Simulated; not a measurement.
# Run report: W$_{4}$SiS$_{8}$ (charge −1), single-point calculation

W$_{4}$SiS$_{8}$ (slab, 13 atoms in the cell, total charge −1), set up with DFT, PBE, dispersion d3bj, plane waves, PAW, PAW set soft_1.

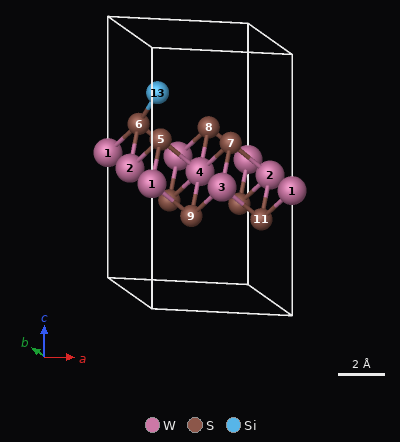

Fig. 1: The structure as given in the input (ball-and-stick view of the cell of the calculation, with the vacuum cut short, seen slightly off an axis; atoms are numbered from 1 in the order of the input). An atom can appear more than once, as a periodic image.

**Input file**
```yaml
crystal:
  lattice:
    - [6.3373531497, -1.0e-10, 0.0]
    - [-3.1686765748, 5.4883088204, 0.0]
    - [0.0, 0.0, 18.685733486]
  atoms:
    - { symbol: W, position: [0.0, 0.0, 0.2993121328] }
    - { symbol: W, position: [0.0, 0.5, 0.2993121328] }
    - { symbol: W, position: [0.5, 0.0, 0.2993121328] }
    - { symbol: W, position: [0.5, 0.5, 0.2993121328] }
    - { symbol: S, position: [0.1666666667, 0.3333333333, 0.3845572073] }
    - { symbol: S, position: [0.1666666667, 0.8333333333, 0.3845572073] }
    - { symbol: S, position: [0.6666666667, 0.3333333333, 0.3845572073] }
    - { symbol: S, position: [0.6666666667, 0.8333333333, 0.3845572073] }
    - { symbol: S, position: [0.3333333333, 0.1666666667, 0.2140670583] }
    - { symbol: S, position: [0.3333333333, 0.6666666667, 0.2140670583] }
    - { symbol: S, position: [0.8333333333, 0.1666666667, 0.2140670583] }
    - { symbol: S, position: [0.8333333333, 0.6666666667, 0.2140670583] }
    - { symbol: Si, position: [0.25, 0.6666666667, 0.4745334627], spin: 2.0 }
basis:
  ecutwfc: 420
kpoints:
  mp_grid: { grid: [6, 6, 1] }
hamiltonian:
  xc: pbe
  pseudopotentials: { kind: paw, paw: { folder: soft_1 } }
  dispersion: d3bj
scf:
  occupations: { method: gaussian, width: 0.1 }
output:
  forces: true
  eigenvalues: true
magnetization:
  spin_polarized: true
efield:
  axis: 3
  dipole_correction: true
  ramp_width: 0.04
total_charge: -1
```

Hardware: 4 threads of Arm Neoverse V2, 24 GiB of memory available, shared host.

Launch command:
```bash
dft run input.yaml --threads 4 --pin off --max-ram 12288MiB --backend cpu --events-out ev --progress --plain --runs-dir out
```

**What the program printed**
```
Error: efield: with total_charge ≠ 0 without external_charges — the saw-weighted dipole of a charged cell depends on the ramp position (the isolated-slab reference a dipole correction restores does not exist for a charged slab), so the field energy is ill-defined under the jellium convention; neutralise the cell or drop the efield: block, which crystal.periodic lets a charged slab do
```

**Outcome**

| quantity | value |
| --- | --- |
| outcome | refused by the program |

**Diagnosis**

Settings chosen away from the usual ones: total_charge set to -1. The program refused the input: “efield: with total_charge ≠ 0 without external_charges — the saw-weighted dipole of a charged cell depends on the ramp position (the isolated-slab reference a dipole correction restores does not exist for a charged slab), so the field energy is ill-defined under the jellium convention …”

Run time: the run behind this (13 atoms in its input) lasted 0.02 s of wall time on 4 threads of Arm Neoverse V2. The machine was shared with other jobs. The program was a development build.
